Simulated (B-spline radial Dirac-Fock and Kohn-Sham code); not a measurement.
Es⁷⁺ ([Rn] 5f6). Computed with a B-spline radial code: Dirac–Fock ΔSCF energies in intermediate coupling of the two holes, Coulomb rates, valence shells as spectators.

A figure with this caption is to be made: «The Auger multiplet of an M4 hole with both final holes in N67, broadened by 0.30 eV full width and differentiated. Kinetic energies count from the vacuum level; very weak lines are left out. Lines are named by their largest jj component, which in light atoms can differ from the customary names.» What will it show?

The strongest line is M4-N6N7 J=6 at 3.3301 keV (51 % of the multiplet), followed by M4-N6N6 J=4 at 3.3221 keV (21 %), M4-N6N7 J=5 at 3.3401 keV (11 %), M4-N6N7 J=4 at 3.3380 keV (7.4 %). The lines shown span 3.303 keV to 3.340 keV.

Here it is:

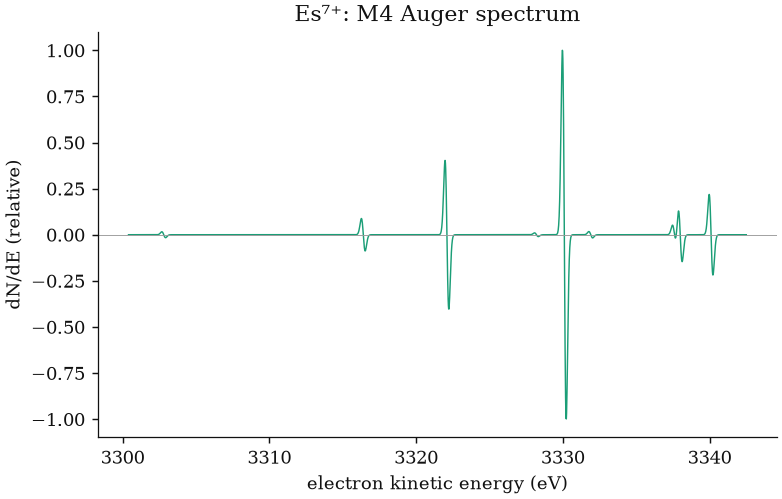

Run time: the run behind this took 60 s (wall time) on one thread of Intel Xeon Platinum 8559C (Emerald Rapids). The host was shared with other jobs.
